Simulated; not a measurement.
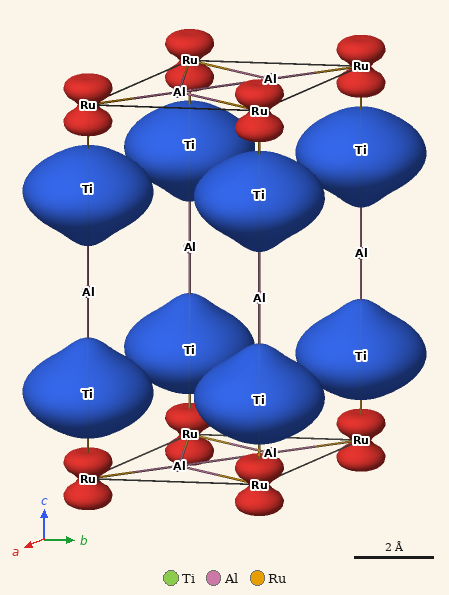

Figure 1: Ti₂Al₃Ru. Isosurfaces of the spin density (up minus down) at +0.015 (blue) and −0.015 e/Å³ (red), seen at an oblique angle. Sticks mark near contacts.

Space group P6/mmm; a structure generated by program, which may or may not match a known phase; spin-polarised.

The calculation used DFT PBE, scalar-relativistic, plane waves, PAW.

Core electrons are frozen (PAW), and the valence fields are smoothed inside the atomic spheres.

```xyz
6
Lattice="4.3728 0.0000 0.0000 -2.1864 3.7870 0.0000 0.0000 0.0000 10.0097" Properties=species:S:1:pos:R:3 pbc="T T T"
Ti    0.0000    0.0000    7.7546
Ti    0.0000    0.0000    2.2551
Al    0.0000    2.5247    0.0000
Al    2.1864    1.2623    0.0000
Al    0.0000    0.0000    5.0049
Ru    0.0000    0.0000    0.0000
```

Where is the spin, and how is it ordered?

Answer. The largest spin moments sit on Ti: +0.6 μB (×2) in one cell of 6 atoms, with smaller moments on other sites: Ru (up to −0.05 μB): parallel main moments (a ferromagnetic arrangement) in this solution. The cell of the calculation (6 atoms) carries 2.0 μB of net spin moment.

Time and hardware: the run behind this (6 atoms in its input, 3 SCF iterations) needed 3.8 min on one thread of Arm Neoverse V1, with a peak memory of 0.93 GiB. Launch command: `dft run input.yaml --threads 1 --pin off --max-ram 2560MiB --backend cpu --events-out ev --progress --plain --runs-dir out`. The host was shared with other jobs. The program was a development build.
